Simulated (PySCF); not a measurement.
## Run report: C6H6FNO2, NMR shielding calculation

C6H6FNO2, SMILES N#C[C@@H]1OC[C@@]12CO[C@H]2F, computed with GIAO PBE0/pcseg-1 NMR shielding, non-relativistic, gas phase (PySCF 2.14.0).

The geometry comes from this level: GFN2-xTB. It belongs to a series of runs on one base structure; here: PBE0/pcseg-1; guess atom. Figures and captions count atoms from 1; the log counts them from 0 in places.

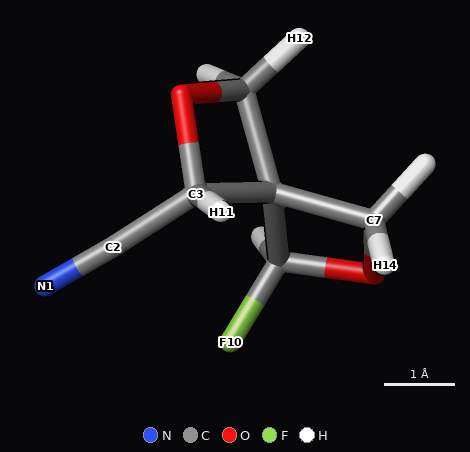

Fig. 1: The input geometry (stick view, seen at a tilt; atoms are numbered from 1 in the order of the input). Bond lengths as drawn: C–C 1.45 to 1.54 Å, C–F 1.37 Å, C–H 1.09 to 1.10 Å, C–N 1.14 Å and C–O 1.40 to 1.43 Å.

The input
```
{"job": {"kind": "nmr", "xc": "PBE0", "basis": "pcseg-1", "pop": true, "scf": {"guess": "atom"}}, "charge": 0, "multiplicity": 1}
N      1.550128    -1.479801    -2.528499
C      1.432730    -0.849866    -1.583724
C      1.318238    -0.098298    -0.349069
O      1.664772    -0.888433     0.796671
C      0.329627    -0.860911     1.298715
C     -0.106459     0.103799     0.197776
C     -0.688349     1.482461     0.521867
O     -1.913788     1.131789    -0.136854
C     -1.395506    -0.073591    -0.612036
F     -1.199096    -0.030607    -1.962599
H      1.924446     0.814433    -0.420088
H      0.286140    -0.470667     2.318616
H     -0.142383    -1.847527     1.253587
H     -0.192471     2.322926     0.028456
H     -0.846036     1.700138     1.580044
H     -2.029591    -0.946901    -0.414274
```

The first line tells a small driver script what to run in PySCF; the rest is the geometry in Å.

Command:
```bash
OMP_NUM_THREADS=1 python <driver script> task.json out
```

What the program printed
```
final grid: 144496 points
cycle   1  E = -536.2091529570  dE =  3.239e+00  |g| = 1.109e+00  |ddm| = 4.661e+00
cycle   2  E = -536.0055681750  dE =  2.036e-01  |g| = 1.501e+00  |ddm| = 2.699e+00
cycle   3  E = -536.4483906603  dE = -4.428e-01  |g| = 4.228e-01  |ddm| = 1.759e+00
cycle   4  E = -536.4874130579  dE = -3.902e-02  |g| = 9.768e-02  |ddm| = 4.036e-01
cycle   5  E = -536.4890301832  dE = -1.617e-03  |g| = 4.138e-02  |ddm| = 1.121e-01
cycle   6  E = -536.4893675185  dE = -3.373e-04  |g| = 9.865e-03  |ddm| = 4.258e-02
cycle   7  E = -536.4893853563  dE = -1.784e-05  |g| = 2.751e-03  |ddm| = 1.013e-02
cycle   8  E = -536.4893869097  dE = -1.553e-06  |g| = 5.135e-04  |ddm| = 2.696e-03
cycle   9  E = -536.4893869591  dE = -4.932e-08  |g| = 1.916e-04  |ddm| = 5.637e-04
cycle  10  E = -536.4893869661  dE = -7.026e-09  |g| = 5.947e-05  |ddm| = 2.183e-04
cycle  11  E = -536.4893869667  dE = -5.687e-10  |g| = 2.384e-05  |ddm| = 7.656e-05
converged SCF energy = -536.4893869667

GIAO shielding tensors (ppm)
atom      isotropic    diamagn.    paramagn.     s11        s22        s33       span
  0 N      -31.110     336.735    -367.844   -177.810   -169.248    253.730    431.541
  1 C       81.164     262.810    -181.645    -27.628    -24.202    295.323    322.952
  2 C      122.403     245.466    -123.062     98.155    106.454    162.600     64.445
  3 O      315.925     397.779     -81.855    255.622    314.787    377.364    121.742
  4 C      118.025     243.848    -125.822     91.946     98.413    163.717     71.770
  5 C      139.939     246.161    -106.222    123.212    147.243    149.363     26.151
  6 C      116.001     245.106    -129.105     92.123     96.429    159.452     67.330
  7 O      252.872     400.082    -147.210    169.450    259.409    329.756    160.306
  8 C       75.941     239.515    -163.574     55.526     83.728     88.569     33.042
  9 F      314.910     473.560    -158.651    232.704    316.738    395.288    162.584
 10 H       27.077      28.480      -1.403     24.460     26.643     30.130      5.670
 11 H       27.024      29.342      -2.318     24.186     25.866     31.020      6.834
 12 H       26.662      29.199      -2.537     23.975     25.649     30.364      6.389
 13 H       26.737      29.443      -2.707     23.969     25.763     30.479      6.510
 14 H       27.021      29.487      -2.467     24.318     26.187     30.557      6.239
 15 H       25.837      28.905      -3.068     22.684     26.339     28.489      5.805
```

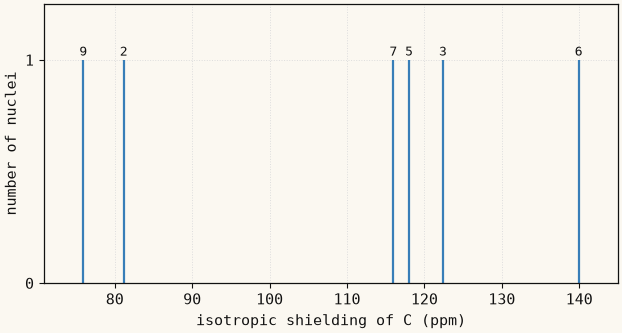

Fig. 2: Isotropic shieldings of the carbon nuclei in this fixed geometry, labelled by atom number; shielding grows to the right, so chemical shift grows to the left. The least shielded is C9 (75.9 ppm), the most shielded C6 (139.9 ppm).

Summary

| quantity | value |
| --- | --- |
| outcome | converged |
| total energy | −536.489387 hartree |
| HOMO | −8.57 eV |
| LUMO | −0.39 eV |
| dipole moment | 4.96 D |
| isotropic shielding, N | −31.1 ppm |
| isotropic shielding, C | 75.9 to 139.9 ppm |
| isotropic shielding, O | 252.9 to 315.9 ppm |
| isotropic shielding, F | 314.9 ppm |
| isotropic shielding, H | 25.8 to 27.1 ppm |
| hardware | 1 CPU thread, shared host |
| wall time | 22 s |
| peak memory | 0.79 GiB |

Notes

Settings chosen away from the usual ones: PBE0/pcseg-1; guess atom.

Hardware: one thread of Arm Neoverse V2. The machine was shared with other jobs.
